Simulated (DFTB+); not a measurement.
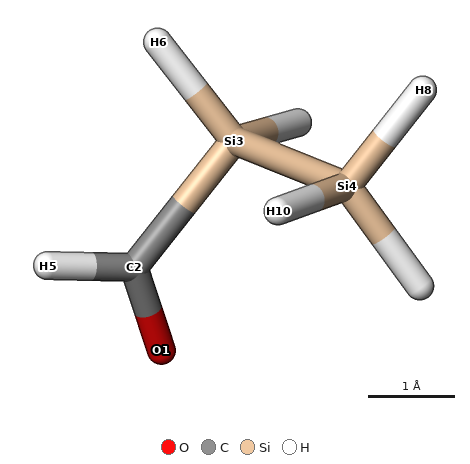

Fig. 1: The structure as given in the input (stick view, seen at a tilt; atoms are numbered from 1 in the order of the input). Bond lengths as drawn: C–H 1.11 Å, C–O 1.21 Å, C–Si 1.91 Å, H–Si 1.46 to 1.47 Å and Si–Si 2.32 Å.

Geometry relaxation of CH₆OSi₂

System: CH₆OSi₂, SMILES O=C[SiH2][SiH3].
Method: GFN2-xTB, R-SCC, dispersion built in (DFTB+ 25.1).

The geometry comes from this level: GFN2-xTB.

Input (dftb_in.hsd)
```
Geometry = xyzFormat {
  <<< "mol.xyz"
}
Driver = gDIIS {
  MovedAtoms = 1:-1
  MaxForceComponent = 0.001
  MaxSteps = 100
  AppendGeometries = Yes
}
Hamiltonian = xTB {
  Method = "GFN2-xTB"
  Charge = 0
}
Analysis {
  PrintForces = Yes
}
Options {
  WriteResultsTag = Yes
}
ParserOptions {
  ParserVersion = 14
}
```

File mol.xyz
```
10

O     -1.250220    -0.384760    -2.276510
C     -1.198220     0.400030    -1.362600
Si     0.400820     0.752990    -0.372840
Si     0.576870    -0.863120     1.278950
H     -2.132450     0.916660    -1.044520
H      0.240270     2.128080     0.118070
H      1.489690     0.752440    -1.350950
H      1.752760    -0.616680     2.118040
H      0.709800    -2.211320     0.724510
H     -0.589320    -0.874310     2.167840
```

Run on 1 thread of Intel Xeon (Granite Rapids), 32 GiB of memory available, shared host.

Command:
```bash
dftb+ > output.log
```

What the program printed
```
|  DFTB+ development version (commit: a23bfb2)

Reading input file 'dftb_in.hsd'
Parser version: 14

--------------------------------------------------------------------------------
WARNING!
-> This driver is deprecated and will be removed in future versions.
Please use the GeometryOptimisation driver instead.
Path: dftbplusinput/Driver/gDIIS
Line: 4-9 (File: dftb_in.hsd)

Processed input in HSD format written to 'dftb_pin.hsd'

Starting initialization...
--------------------------------------------------------------------------------
OpenMP threads:              1
Chosen random seed:          175722490
Current stacksize:           unlimited
Mode:                        Modified gDIIS relaxation
WARNING!
-> This geometry optimisation method requires force related energies for accurate minimisation.
Self consistent charges:     Yes
SCC-tolerance:                 0.100000E-04
Max. scc iterations:                    100
Shell resolved Hubbard:      Yes
Spin polarisation:           No
Nr. of up electrons:            12.000000
Nr. of down electrons:          12.000000
Periodic boundaries:         No
Electronic solver:           Relatively robust
Mixer:                       Broyden mixer
Mixing parameter:                  0.200000
Nr. of chrg. vec. in memory:            100
Max. SCC-cycles:                        100
Nr. of moved atoms:                      10
Max. nr. of geometry steps:             100
Force tolerance:               0.100000E-02
tblite library version:      0.3.0
-> parametrization:          GFN2-xTB
-> repulsion:                Yes
-> dispersion:               Yes
-> halogen bonding:          No
-> electrostatics:           Yes
   -> isotropic:             Yes
   -> anisotropic:           Yes
   -> third-order:           Yes
Electronic temperature:              0.950045E-03 H      0.258520E-01 eV
Initial charges:             Set automatically (system chrg:   0.000E+00)
Included shells:             O:  s, p
                             C:  s, p
                            Si:  s, p, d
                             H:  s
Extra options:
                             Mulliken analysis
Force type                   original

--------------------------------------------------------------------------------

***  Geometry step: 0

 iSCC Total electronic   Diff electronic      SCC error
    1   -0.12572913E+02    0.00000000E+00    0.11395727E+01
    2   -0.12725384E+02   -0.12572913E+02    0.66375701E+00
    3   -0.12761358E+02   -0.15247065E+00    0.31482530E+00
    4   -0.12768044E+02   -0.35973862E-01    0.27165312E+00
    5   -0.12772626E+02   -0.66863734E-02    0.12222296E+00
    6   -0.12773150E+02   -0.45813614E-02    0.68759207E-01
    7   -0.12773504E+02   -0.52464424E-03    0.47996455E-01
    8   -0.12773866E+02   -0.35386562E-03    0.13010221E-01
    9   -0.12773859E+02   -0.36145714E-03    0.37788944E-02
   10   -0.12773904E+02    0.61322525E-05    0.17429739E-02
   11   -0.12773904E+02   -0.44571604E-04    0.12333613E-02
   12   -0.12773912E+02   -0.23996131E-06    0.36950888E-03
   13   -0.12773907E+02   -0.73097725E-05    0.22121984E-03
   14   -0.12773908E+02    0.43401737E-05    0.13887519E-03
   15   -0.12773908E+02   -0.93539691E-06    0.26705711E-04
   16   -0.12773908E+02    0.44834207E-06    0.16444028E-04
   17   -0.12773908E+02    0.65866368E-07    0.56498992E-05

Total Energy:                      -12.6652642288 H         -344.6394 eV
Extrapolated to 0K:                -12.6652642288 H         -344.6394 eV
Total Mermin free energy:          -12.6652642288 H         -344.6394 eV
Force related energy:              -12.6652642288 H         -344.6394 eV

Maximal force component:             0.248849E-03
Averaged force norm:                 0.168779E-03

Geometry converged

--------------------------------------------------------------------------------
--------------------------------------------------------------------------------
SCC                                    +       0.01 ( 78.5%)       0.01 ( 85.7%)
--------------------------------------------------------------------------------
Missing                                +       0.00 ( 21.5%)       0.00 ( 14.3%)
Total                                  =       0.01 (100.0%)       0.01 (100.0%)
--------------------------------------------------------------------------------
```

File detailed.out
```
Fermi distribution function

Geometry optimization step: 0

********************************************************************************
 iSCC Total electronic   Diff electronic      SCC error
   17   -0.12773908E+02    0.65866368E-07    0.56498992E-05
********************************************************************************

Coordinates of moved atoms (au):
    1     -2.36257323     -0.72709097     -4.30198011
    2     -2.26430747      0.75594709     -2.57494063
    3      0.75743997      1.42294477     -0.70456544
    4      1.09012623     -1.63106030      2.41686505
    5     -4.02974618      1.73223622     -1.97385659
    6      0.45404446      4.02148808      0.22311995
    7      2.81510591      1.42190542     -2.55292532
    8      3.31223612     -1.16535622      4.00251523
    9      1.34132751     -4.17878887      1.36912538
   10     -1.11365332     -1.65220633      4.09662359

 Total charge:    -0.00000000

 Atomic gross charges (e)
 Atom           Charge
    1      -0.33952317
    2       0.09410052
    3       0.35013449
    4       0.37256678
    5      -0.00372235
    6      -0.09450290
    7      -0.07667279
    8      -0.10862340
    9      -0.09366833
   10      -0.10008884

Nr. of electrons (up):     24.00000000
Atom populations (up)
 Atom       Population
    1       6.33952317
    2       3.90589948
    3       3.64986551
    4       3.62743322
    5       1.00372235
    6       1.09450290
    7       1.07667279
    8       1.10862340
    9       1.09366833
   10       1.10008884

l-shell populations (up)
 Atom Sh.   l       Population
    1   1   0       1.75494261
    1   2   1       4.58458055
    2   1   0       1.15961307
    2   2   1       2.74628642
    3   1   0       1.41361371
    3   2   1       2.06123409
    3   3   2       0.17501771
    4   1   0       1.39622408
    4   2   1       2.02409943
    4   3   2       0.20710971
    5   1   0       1.00372235
    6   1   0       1.09450290
    7   1   0       1.07667279
    8   1   0       1.10862340
    9   1   0       1.09366833
   10   1   0       1.10008884

Orbital populations (up)
 Atom Sh.   l   m       Population  Label
    1   1   0   0       1.75494261  s
    1   2   1  -1       1.35192613  p_y
    1   2   1   0       1.35540645  p_z
    1   2   1   1       1.87724798  p_x
    2   1   0   0       1.15961307  s
    2   2   1  -1       0.82381316  p_y
    2   2   1   0       0.85743876  p_z
    2   2   1   1       1.06503450  p_x
    3   1   0   0       1.41361371  s
    3   2   1  -1       0.70156968  p_y
    3   2   1   0       0.71369035  p_z
    3   2   1   1       0.64597406  p_x
    3   3   2  -2       0.01104776  d_xy
    3   3   2  -1       0.05508551  d_yz
    3   3   2   0       0.03329803  d_z2
    3   3   2   1       0.07301478  d_xz
    3   3   2   2       0.00257163  d_x2-y2
    4   1   0   0       1.39622408  s
    4   2   1  -1       0.69840425  p_y
    4   2   1   0       0.68868954  p_z
    4   2   1   1       0.63700563  p_x
    4   3   2  -2       0.00888106  d_xy
    4   3   2  -1       0.08605775  d_yz
    4   3   2   0       0.03376123  d_z2
    4   3   2   1       0.07268193  d_xz
    4   3   2   2       0.00572775  d_x2-y2
    5   1   0   0       1.00372235  s
    6   1   0   0       1.09450290  s
    7   1   0   0       1.07667279  s
    8   1   0   0       1.10862340  s
    9   1   0   0       1.09366833  s
   10   1   0   0       1.10008884  s

Fermi level:                        -0.3248044164 H           -8.8384 eV
Band energy:                       -12.7787559118 H         -347.7276 eV
TS:                                  0.0000000000 H            0.0000 eV
Band free energy (E-TS):           -12.7787559118 H         -347.7276 eV
Extrapolated E(0K):                -12.7787559118 H         -347.7276 eV
Input / Output electrons (q):     24.0000000000     24.0000000000

Energy H0:                         -12.8178448587 H         -348.7913 eV
Energy SCC:                          0.0439369726 H            1.1956 eV
Total Electronic energy:           -12.7739078860 H         -347.5957 eV
Repulsive energy:                    0.1146800515 H            3.1206 eV
Total energy:                      -12.6652642288 H         -344.6394 eV
Extrapolated to 0:                 -12.6652642288 H         -344.6394 eV
Total Mermin free energy:          -12.6652642288 H         -344.6394 eV
Force related energy:              -12.6652642288 H         -344.6394 eV

Non-constrained calculation

SCC converged

Full geometry written in geo_end.{xyz|gen}

Total Forces
    1     -0.000081988221     -0.000096150006     -0.000188380738
    2     -0.000012340678      0.000165263799      0.000248848680
    3     -0.000094677302      0.000003707240     -0.000061507115
    4      0.000093760120     -0.000077364220     -0.000137210523
    5      0.000221192632     -0.000126894550     -0.000010155534
    6      0.000013409773      0.000043006708      0.000024844730
    7     -0.000033003586      0.000002692962      0.000049218009
    8     -0.000084298616      0.000020141821      0.000007628589
    9      0.000027053186     -0.000034387994     -0.000000099982
   10     -0.000049107309      0.000099984240      0.000066813883

Maximal derivative component:        0.248849E-03 au
Max force for moved atoms::          0.248849E-03 au

Dipole moment:    0.37599823    0.43322329    0.94991283 au
Dipole moment:    0.95569225    1.10114387    2.41443777 Debye

Geometry converged
```

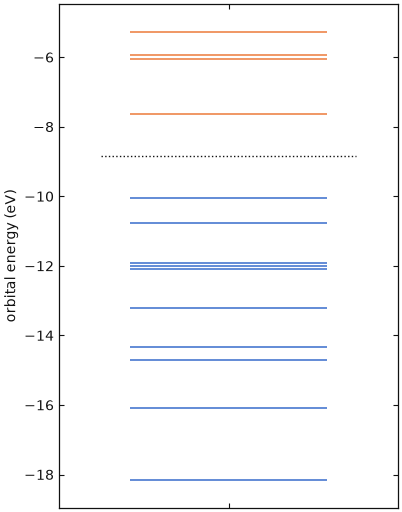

Fig. 2: Orbital energies near the frontier; the dotted line parts filled from empty levels, and levels within 0.02 eV of each other stand side by side. Highest filled −10.04 eV, lowest empty −7.63 eV, 2.41 eV apart.

Results in brief

- outcome: converged
- Mermin free energy: −12.665264 hartree
- basis functions: 32
- largest force: 0.015 eV/Å
- HOMO: −10.04 eV
- LUMO: −7.63 eV
- dipole moment: 2.82 D
- peak memory: 0.071 GiB

Remarks

Settings chosen away from the usual ones: optimiser.

The DFTB+ run behind this (10 atoms in its input) took 0.06 s (wall time) on one thread of Intel Xeon 6975P-C (Granite Rapids). The machine was shared, so the time is rough.
